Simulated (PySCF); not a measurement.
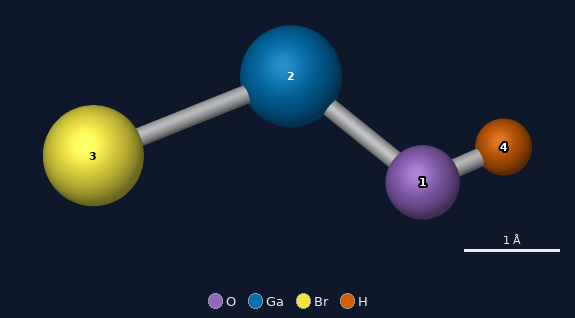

**Figure 1.** The input geometry (ball-and-stick view, seen at a tilt; atoms are numbered from 1 in the order of the input). Sticks mark near contacts.

Geometry relaxation of GaHBrO (part 1 of 2)

System: GaHBrO, multiplicity 2, SMILES [OH][Ga][Br].
Method: PBE/3-21G, UKS (PySCF 2.14.0).

The geometry comes from this level: PBE0-D4/def2-TZVP. Figures and captions count atoms from 1; the log counts them from 0 in places.

### The input (input.py)
```python
from pyscf import gto, dft
from pyscf.geomopt.geometric_solver import kernel as optimise

molecule = gto.M(
    atom=[
    ('O', (-0.945400, 0.045500, -0.527800)),
    ('Ga', (0.607600, 0.441600, 0.280200)),
    ('Br', (1.823300, -1.358700, 1.075700)),
    ('H', (-1.429900, 0.811300, -0.848400)),
],
    verbose=3,
    charge=0,
    spin=1,
    basis='3-21g',
    max_memory=1860,
)

mf = dft.UKS(molecule, xc='pbe')
mf.grids.level = 4
mf.conv_tol = 1e-10
converged, mol_eq = optimise(mf, maxsteps=60, convergence_set='GAU_TIGHT')
print('converged:', converged)
print(mol_eq.tostring())

mf.reset(mol_eq)
molecule = mol_eq
mf.kernel()
if not mf.converged:
    mf = mf.newton().run(mf.mo_coeff, mf.mo_occ)
e_tot = mf.e_tot
print('E(%s) = %.9f' % ('PBE', e_tot))
```

Run on 1 thread of Arm Neoverse V1, 24 GiB of memory available, shared host.

Command:
```bash
OMP_NUM_THREADS=1 python input.py
```

### Output
```
#|     Arguments passed to driver run_optimizer():      |#
convergence_set           GAU_TIGHT
customengine              <pyscf.geomopt.geometric_solver.PySCFEngine object>
maxiter                   60
----------------------------------------------------------
Custom engine selected.
Bonds will be generated from interatomic distances less than 1.20 times sum of covalent radii
12 internal coordinates being used (instead of 12 Cartesians)
Internal coordinate system (atoms numbered from 1):
Distance 1-2
Distance 1-4
Distance 2-3
Angle 2-1-4
Angle 1-2-3
Dihedral 4-1-2-3
Translation-X 1-4
Translation-Y 1-4
Translation-Z 1-4
Rotation-A 1-4
Rotation-B 1-4
Rotation-C 1-4
<class 'geometric.internal.Distance'> : 3
<class 'geometric.internal.Angle'> : 2
<class 'geometric.internal.Dihedral'> : 1
<class 'geometric.internal.TranslationX'> : 1
<class 'geometric.internal.TranslationY'> : 1
<class 'geometric.internal.TranslationZ'> : 1
<class 'geometric.internal.RotationA'> : 1
<class 'geometric.internal.RotationB'> : 1
<class 'geometric.internal.RotationC'> : 1
> ===== Optimization Info: ====
> Job type: Energy minimization
> Maximum number of optimization cycles: 60
> Initial / maximum trust radius (Angstrom): 0.100 / 0.300
> Convergence Criteria:
> Will converge when all 5 criteria are reached:
>  |Delta-E| < 1.00e-06
>  RMS-Grad  < 1.00e-05
>  Max-Grad  < 1.50e-05
>  RMS-Disp  < 4.00e-05
>  Max-Disp  < 6.00e-05
> === End Optimization Info ===

Geometry optimization cycle 1
Cartesian coordinates (Angstrom)
 Atom        New coordinates             dX        dY        dZ
   O  -0.945400   0.045500  -0.527800    0.000000  0.000000  0.000000
  Ga   0.607600   0.441600   0.280200    0.000000  0.000000  0.000000
  Br   1.823300  -1.358700   1.075700    0.000000  0.000000  0.000000
   H  -1.429900   0.811300  -0.848400    0.000000  0.000000  0.000000

WARN: Mole.unit (angstrom) is changed to Bohr

WARN: HOMO -0.246606658084283 >= LUMO -0.246606658084293

converged SCF energy = -4551.85060391544  <S^2> = 0.75148015  2S+1 = 2.0014796
--------------- UKS_Scanner gradients ---------------
         x                y                z
0 O    -0.0419546288     0.0212222401    -0.0242718404
1 Ga     0.0284783060    -0.0055332924     0.0158179862
2 Br    -0.0086231233     0.0128170583    -0.0056454858
3 H     0.0221286532    -0.0284022099     0.0141370461
----------------------------------------------
cycle 1: E = -4551.85060392  dE = -4551.85  norm(grad) = 0.0752214
Step    0 : Gradient = 3.761e-02/5.291e-02 (rms/max) Energy = -4551.8506039154
Hessian Eigenvalues: 2.30000e-02 5.00000e-02 5.00000e-02 ... 2.50000e-01 2.65247e-01 5.52084e-01

Geometry optimization cycle 2
Cartesian coordinates (Angstrom)
 Atom        New coordinates             dX        dY        dZ
   O  -0.922118   0.054842  -0.516535    0.023282  0.009342  0.011265
  Ga   0.589072   0.449589   0.269166   -0.018528  0.007989 -0.011034
  Br   1.846951  -1.389368   1.090723    0.023651 -0.030668  0.015023
   H  -1.459541   0.820243  -0.865250   -0.029641  0.008943 -0.016850
converged SCF energy = -4551.85442640812  <S^2> = 0.75146076  2S+1 = 2.0014602
--------------- UKS_Scanner gradients ---------------
         x                y                z
0 O    -0.0046677718    -0.0024197711    -0.0023170070
1 Ga     0.0020290921     0.0006682056     0.0010562354
2 Br    -0.0010251333     0.0016044153    -0.0006678600
3 H     0.0036591191     0.0002340884     0.0019614997
----------------------------------------------
cycle 2: E = -4551.85442641  dE = -0.00382249  norm(grad) = 0.00774944
Step    1 : Displace = 3.255e-02/4.059e-02 (rms/max) Trust = 1.000e-01 (=) Grad = 3.875e-03/5.746e-03 (rms/max) E (change) = -4551.8544264081 (-3.822e-03) Quality = 1.104
Hessian Eigenvalues: 2.30000e-02 4.99904e-02 5.00000e-02 ... 2.50001e-01 2.68248e-01 5.53287e-01

Geometry optimization cycle 3
Cartesian coordinates (Angstrom)
 Atom        New coordinates             dX        dY        dZ
   O  -0.911950   0.069527  -0.512871    0.010168  0.014686  0.003664
  Ga   0.596420   0.453140   0.272260    0.007348  0.003551  0.003095
  Br   1.849628  -1.403255   1.092768    0.002677 -0.013887  0.002045
   H  -1.479556   0.811561  -0.875689   -0.020015 -0.008682 -0.010439
converged SCF energy = -4551.85469604865  <S^2> = 0.7514608  2S+1 = 2.0014603
--------------- UKS_Scanner gradients ---------------
         x                y                z
0 O    -0.0004664762    -0.0040999002     0.0000666462
1 Ga     0.0001223464     0.0011775842    -0.0000123921
2 Br     0.0001150660     0.0000505470     0.0000733385
3 H     0.0002347281     0.0029439505    -0.0000905624
----------------------------------------------
cycle 3: E = -4551.85469605  dE = -0.000269641  norm(grad) = 0.00521386
Step    2 : Displace = 1.721e-02/2.475e-02 (rms/max) Trust = 1.414e-01 (+) Grad = 2.607e-03/4.127e-03 (rms/max) E (change) = -4551.8546960487 (-2.696e-04) Quality = 1.466
Hessian Eigenvalues: 2.30002e-02 4.92372e-02 5.00000e-02 ... 2.50624e-01 2.69256e-01 6.43191e-01

Geometry optimization cycle 4
Cartesian coordinates (Angstrom)
 Atom        New coordinates             dX        dY        dZ
   O  -0.897830   0.090262  -0.507678    0.014120  0.020734  0.005193
  Ga   0.608206   0.458726   0.277153    0.011786  0.005586  0.004892
  Br   1.845135  -1.418961   1.090196   -0.004493 -0.015706 -0.002572
   H  -1.501419   0.793637  -0.886739   -0.021863 -0.017924 -0.011050
converged SCF energy = -4551.85486794622  <S^2> = 0.75145287  2S+1 = 2.0014523
--------------- UKS_Scanner gradients ---------------
         x                y                z
0 O     0.0015445930    -0.0029633372     0.0010522166
1 Ga    -0.0006570256     0.0009356806    -0.0004129240
2 Br     0.0005510969    -0.0006412074     0.0003675595
3 H    -0.0014222033     0.0027070889    -0.0009655344
----------------------------------------------
cycle 4: E = -4551.85486795  dE = -0.000171898  norm(grad) = 0.00498851
Step    3 : Displace = 2.241e-02/3.100e-02 (rms/max) Trust = 2.000e-01 (+) Grad = 2.494e-03/3.503e-03 (rms/max) E (change) = -4551.8548679462 (-1.719e-04) Quality = 1.312
Hessian Eigenvalues: 2.30002e-02 4.03475e-02 5.00000e-02 ... 2.50566e-01 2.69243e-01 6.33602e-01

Geometry optimization cycle 5
Cartesian coordinates (Angstrom)
 Atom        New coordinates             dX        dY        dZ
   O  -0.890342   0.101372  -0.504832    0.007488  0.011110  0.002846
  Ga   0.614974   0.462061   0.279671    0.006768  0.003335  0.002518
  Br   1.838865  -1.425697   1.085682   -0.006270 -0.006735 -0.004514
   H  -1.510497   0.781298  -0.891151   -0.009078 -0.012339 -0.004411
converged SCF energy = -4551.8549119859  <S^2> = 0.75144434  2S+1 = 2.0014438
--------------- UKS_Scanner gradients ---------------
         x                y                z
0 O     0.0008757486    -0.0010079862     0.0005402710
1 Ga    -0.0003853244     0.0003789271    -0.0002210042
2 Br     0.0002986763    -0.0003794786     0.0002110034
3 H    -0.0007705161     0.0010232254    -0.0004890182
----------------------------------------------
cycle 5: E = -4551.85491199  dE = -4.40397e-05  norm(grad) = 0.00213853
Step    4 : Displace = 1.219e-02/1.603e-02 (rms/max) Trust = 2.828e-01 (+) Grad = 1.069e-03/1.440e-03 (rms/max) E (change) = -4551.8549119859 (-4.404e-05) Quality = 1.280
Hessian Eigenvalues: 2.29941e-02 3.65361e-02 5.00000e-02 ... 2.49461e-01 2.68892e-01 5.52716e-01

Geometry optimization cycle 6
Cartesian coordinates (Angstrom)
 Atom        New coordinates             dX        dY        dZ
   O  -0.888541   0.104166  -0.504138    0.001801  0.002794  0.000694
  Ga   0.616866   0.462995   0.279972    0.001892  0.000933  0.000301
  Br   1.835994  -1.426906   1.082769   -0.002871 -0.001209 -0.002912
   H  -1.512479   0.777125  -0.892072   -0.001982 -0.004172 -0.000921
converged SCF energy = -4551.85491682583  <S^2> = 0.75144049  2S+1 = 2.00144
--------------- UKS_Scanner gradients ---------------
         x                y                z
0 O     0.0001473445    -0.0000789612     0.0000785481
1 Ga    -0.0000714510     0.0000492390    -0.0000249765
2 Br     0.0000624822    -0.0000765141     0.0000587036
3 H    -0.0001199211     0.0001136832    -0.0000717758
----------------------------------------------
cycle 6: E = -4551.85491683  dE = -4.83993e-06  norm(grad) = 0.00029653
Step    5 : Displace = 3.611e-03/4.462e-03 (rms/max) Trust = 3.000e-01 (+) Grad = 1.483e-04/1.847e-04 (rms/max) E (change) = -4551.8549168258 (-4.840e-06) Quality = 1.122
Hessian Eigenvalues: 2.29747e-02 3.78328e-02 4.98157e-02 ... 2.47362e-01 2.68884e-01 5.15856e-01

Geometry optimization cycle 7
Cartesian coordinates (Angstrom)
 Atom        New coordinates             dX        dY        dZ
   O  -0.888853   0.103922  -0.504313   -0.000311 -0.000244 -0.000175
  Ga   0.616726   0.462990   0.279446   -0.000140 -0.000005 -0.000526
  Br   1.835672  -1.426717   1.081560   -0.000322  0.000189 -0.001209
   H  -1.512594   0.776829  -0.892109   -0.000115 -0.000296 -0.000037
converged SCF energy = -4551.85491689344  <S^2> = 0.75143997  2S+1 = 2.0014395
--------------- UKS_Scanner gradients ---------------
         x                y                z
0 O     0.0000200002     0.0000215871     0.0000040079
1 Ga    -0.0000099854    -0.0000062928     0.0000128017
2 Br     0.0000090019    -0.0000051249     0.0000236012
3 H    -0.0000006291    -0.0000031112    -0.0000000031
----------------------------------------------
cycle 7: E = -4551.85491689  dE = -6.76109e-08  norm(grad) = 4.31238e-05
Step    6 : Displace = 3.470e-04/5.390e-04 (rms/max) Trust = 3.000e-01 (=) Grad = 2.156e-05/2.970e-05 (rms/max) E (change) = -4551.8549168934 (-6.761e-08) Quality = 0.511
Hessian Eigenvalues: 2.23684e-02 2.75609e-02 3.83427e-02 ... 2.41785e-01 2.68917e-01 5.80335e-01

Geometry optimization cycle 8
Cartesian coordinates (Angstrom)
 Atom        New coordinates             dX        dY        dZ
   O  -0.889480   0.103503  -0.504718   -0.000627 -0.000419 -0.000405
  Ga   0.616370   0.462939   0.278477   -0.000356 -0.000051 -0.000969
  Br   1.835584  -1.426591   1.079817   -0.000088  0.000126 -0.001742
   H  -1.513017   0.776629  -0.892265   -0.000423 -0.000200 -0.000155
converged SCF energy = -4551.85491684459  <S^2> = 0.75143974  2S+1 = 2.0014392
--------------- UKS_Scanner gradients ---------------
         x                y                z
0 O    -0.0000432683     0.0000505486    -0.0000301973
1 Ga     0.0000248909    -0.0000266991     0.0000334803
2 Br    -0.0000208295     0.0000316711     0.0000038411
3 H     0.0000575524    -0.0000486453     0.0000331782
----------------------------------------------
cycle 8: E = -4551.85491684  dE = 4.88553e-08  norm(grad) = 0.000126585
Step    7 : Displace = 2.753e-04/3.384e-04 (rms/max) Trust = 3.000e-01 (=) Grad = 6.329e-05/8.234e-05 (rms/max) E (change) = -4551.8549168446 (+4.886e-08) Quality = -0.704
Hessian Eigenvalues: 7.11232e-03 2.31912e-02 4.03158e-02 ... 2.52232e-01 2.69056e-01 7.06330e-01

Geometry optimization cycle 9
Cartesian coordinates (Angstrom)
 Atom        New coordinates             dX        dY        dZ
   O  -0.890157   0.103151  -0.505237   -0.000677 -0.000352 -0.000519
  Ga   0.615980   0.462882   0.277337   -0.000390 -0.000057 -0.001139
  Br   1.835619  -1.426608   1.077915    0.000035 -0.000017 -0.001902
   H  -1.513719   0.776406  -0.892508   -0.000702 -0.000223 -0.000243
converged SCF energy = -4551.85491680568  <S^2> = 0.75143966  2S+1 = 2.0014391
--------------- UKS_Scanner gradients ---------------
         x                y                z
0 O    -0.0000570643     0.0000446108    -0.0000358359
1 Ga     0.0000350032    -0.0000242697     0.0000388664
2 Br    -0.0000302267     0.0000393689    -0.0000023967
3 H     0.0000706356    -0.0000530430     0.0000395360
----------------------------------------------
cycle 9: E = -4551.85491681  dE = 3.89082e-08  norm(grad) = 0.000147278
Step    8 : Displace = 1.439e-04/1.661e-04 (rms/max) Trust = 1.377e-04 (-) Grad = 7.364e-05/9.678e-05 (rms/max) E (change) = -4551.8549168057 (+3.891e-08) Quality = -0.413
Hessian Eigenvalues: 1.25009e-03 2.30695e-02 4.52208e-02 ... 2.68912e-01 2.91282e-01 6.17869e-01

Geometry optimization cycle 10
Cartesian coordinates (Angstrom)
 Atom        New coordinates             dX        dY        dZ
   O  -0.891013   0.102795  -0.505962   -0.000855 -0.000356 -0.000725
  Ga   0.615484   0.462792   0.275832   -0.000496 -0.000090 -0.001506
  Br   1.835775  -1.426747   1.075518    0.000156 -0.000139 -0.002397
   H  -1.514800   0.776134  -0.892871   -0.001081 -0.000273 -0.000364
converged SCF energy = -4551.85491679436  <S^2> = 0.75143974  2S+1 = 2.0014392
--------------- UKS_Scanner gradients ---------------
         x                y                z
0 O    -0.0000316332     0.0000085774    -0.0000185135
1 Ga     0.0000269652    -0.0000040896     0.0000329233
2 Br    -0.0000242145     0.0000251011     0.0000014804
3 H     0.0000473070    -0.0000231637     0.0000240944
----------------------------------------------
cycle 10: E = -4551.85491679  dE = 1.13168e-08  norm(grad) = 8.84218e-05
Step    9 : Displace = 7.280e-05/9.796e-05 (rms/max) Trust = 6.884e-05 (-) Grad = 4.421e-05/5.792e-05 (rms/max) E (change) = -4551.8549167944 (+1.132e-08) Quality = -0.070
Poor-quality step dominated by net translation/rotation detected; will project out net forces and torques past this point.
Hessian Eigenvalues: 5.34487e-04 2.28380e-02 4.71978e-02 ... 2.68440e-01 2.77434e-01 5.59224e-01

Geometry optimization cycle 11
Cartesian coordinates (Angstrom)
 Atom        New coordinates             dX        dY        dZ
   O  -0.891078   0.102807  -0.506022   -0.000065  0.000012 -0.000060
  Ga   0.615445   0.462746   0.275735   -0.000040 -0.000046 -0.000097
  Br   1.835859  -1.426784   1.075416    0.000083 -0.000037 -0.000103
   H  -1.514921   0.776155  -0.892922   -0.000121  0.000021 -0.000051
converged SCF energy = -4551.85491680623  <S^2> = 0.7514398  2S+1 = 2.0014393
--------------- UKS_Scanner gradients ---------------
         x                y                z
0 O    -0.0000093706    -0.0000087179    -0.0000053854
1 Ga     0.0000191944     0.0000001442     0.0000284698
2 Br    -0.0000172174     0.0000175107     0.0000058210
3 H     0.0000259100    -0.0000024314     0.0000110610
----------------------------------------------
cycle 11: E = -4551.85491681  dE = -1.18662e-08  norm(grad) = 5.29935e-05
Step   10 : Displace = 6.242e-05/9.138e-05 (rms/max) Trust = 3.442e-05 (-) Grad = 2.276e-05/2.683e-05 (rms/max) E (change) = -4551.8549168062 (-1.187e-08) Quality = 0.623
Hessian Eigenvalues: 1.28361e-03 2.28904e-02 3.75274e-02 ... 2.67947e-01 3.25425e-01 5.13248e-01

Geometry optimization cycle 12
Cartesian coordinates (Angstrom)
 Atom        New coordinates             dX        dY        dZ
   O  -0.891078   0.102845  -0.506010    0.000000  0.000039  0.000012
  Ga   0.615458   0.462730   0.275738    0.000014 -0.000016  0.000003
  Br   1.835897  -1.426830   1.075405    0.000038 -0.000046 -0.000010
   H  -1.514964   0.776181  -0.892906   -0.000043  0.000027  0.000016
converged SCF energy = -4551.85491681447  <S^2> = 0.75143985  2S+1 = 2.0014393
--------------- UKS_Scanner gradients ---------------
         x                y                z
0 O     0.0000011480    -0.0000164373     0.0000007330
1 Ga     0.0000165983     0.0000021697     0.0000268959
2 Br    -0.0000137422     0.0000134404     0.0000080278
3 H     0.0000145505     0.0000073124     0.0000042906
----------------------------------------------
cycle 12: E = -4551.85491681  dE = -8.24002e-09  norm(grad) = 4.4645e-05
Step   11 : Displace = 3.439e-05/4.486e-05 (rms/max) Trust = 3.442e-05 (=) Grad = 1.807e-05/2.233e-05 (rms/max) E (change) = -4551.8549168145 (-8.240e-09) Quality = 1.570
Hessian Eigenvalues: 1.45635e-03 2.29470e-02 4.85702e-02 ... 2.70529e-01 3.16925e-01 6.52091e-01

Geometry optimization cycle 13
Cartesian coordinates (Angstrom)
 Atom        New coordinates             dX        dY        dZ
   O  -0.891082   0.102923  -0.505987   -0.000005  0.000078  0.000024
  Ga   0.615489   0.462720   0.275714    0.000030 -0.000010 -0.000024
  Br   1.835935  -1.426932   1.075294    0.000039 -0.000102 -0.000112
   H  -1.515052   0.776203  -0.892850   -0.000089  0.000022  0.000057
converged SCF energy = -4551.85491682698  <S^2> = 0.75143987  2S+1 = 2.0014394
--------------- UKS_Scanner gradients ---------------
         x                y                z
0 O     0.0000051522    -0.0000162618     0.0000026024
1 Ga     0.0000118645     0.0000077114     0.0000238879
2 Br    -0.0000085856     0.0000060617     0.0000114142
3 H     0.0000101611     0.0000088391     0.0000019933
----------------------------------------------
cycle 13: E = -4551.85491683  dE = -1.2511e-08  norm(grad) = 3.86616e-05
Step   12 : Displace = 5.030e-05/6.603e-05 (rms/max) Trust = 4.867e-05 (+) Grad = 1.424e-05/2.088e-05 (rms/max) E (change) = -4551.8549168270 (-1.251e-08) Quality = 1.510
Hessian Eigenvalues: 1.94079e-03 2.27016e-02 4.71741e-02 ... 2.70385e-01 3.14275e-01 6.66164e-01

Geometry optimization cycle 14
Cartesian coordinates (Angstrom)
 Atom        New coordinates             dX        dY        dZ
   O  -0.891098   0.103057  -0.505938   -0.000016  0.000133  0.000049
  Ga   0.615549   0.462695   0.275656    0.000060 -0.000025 -0.000058
  Br   1.835982  -1.427114   1.075023    0.000047 -0.000181 -0.000271
   H  -1.515208   0.776249  -0.892712   -0.000156  0.000046  0.000137
converged SCF energy = -4551.85491684321  <S^2> = 0.75143988  2S+1 = 2.0014394
--------------- UKS_Scanner gradients ---------------
         x                y                z
0 O     0.0000073253    -0.0000114087     0.0000028885
1 Ga     0.0000087136     0.0000108119     0.0000218401
2 Br    -0.0000044251    -0.0000000042     0.0000142084
3 H     0.0000070479     0.0000066642     0.0000008577
```

Run time: the PySCF run behind this (4 atoms in its input) took 3.8 min (wall time) on one thread of Arm Neoverse V1. The machine was shared, so the time is rough.
